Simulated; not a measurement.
# Atoms in YP

YP, cubic, space group F4̄3m (No. 216), a = 6.224 Å. Cell and atoms were relaxed with PBEsol.

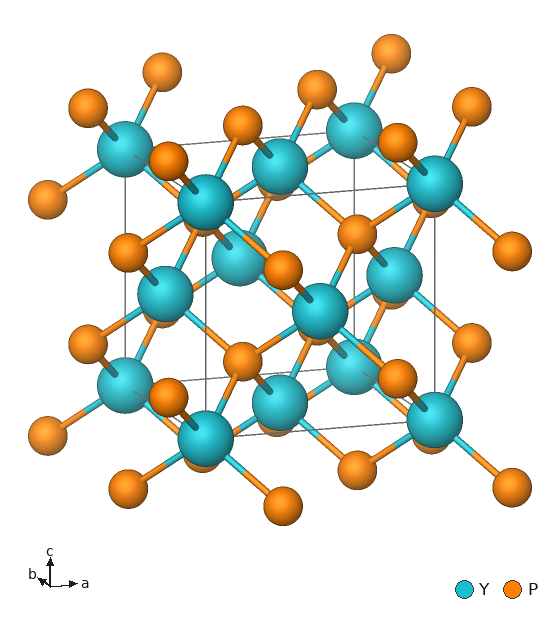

Thin lines mark the conventional cell. Atoms beyond the cell are drawn where they complete the neighbours of those inside.

## Questions

1. By how many P atoms is Y surrounded, and in which shape?
2. And seen from P: to which atoms is it bound?
3. Which formula do these two numbers give?

## Answers

1. Four P, at the corners of a regular tetrahedron, 2.70 Å away.
2. To four Y.
3. Each Y has 4 bonds to P and each P has 4 to Y, so there is 4/4 = 1 P for each Y: YP.

This arrangement was built for the calculation; it isn't taken from a measured crystal.

Cost of the run (cell relaxation, PBEsol, YP, 2 atoms, k-mesh 8×8×8, cutoff 420 eV): 4.9 s of wall time on 2 threads of Arm Neoverse V2, shared host.
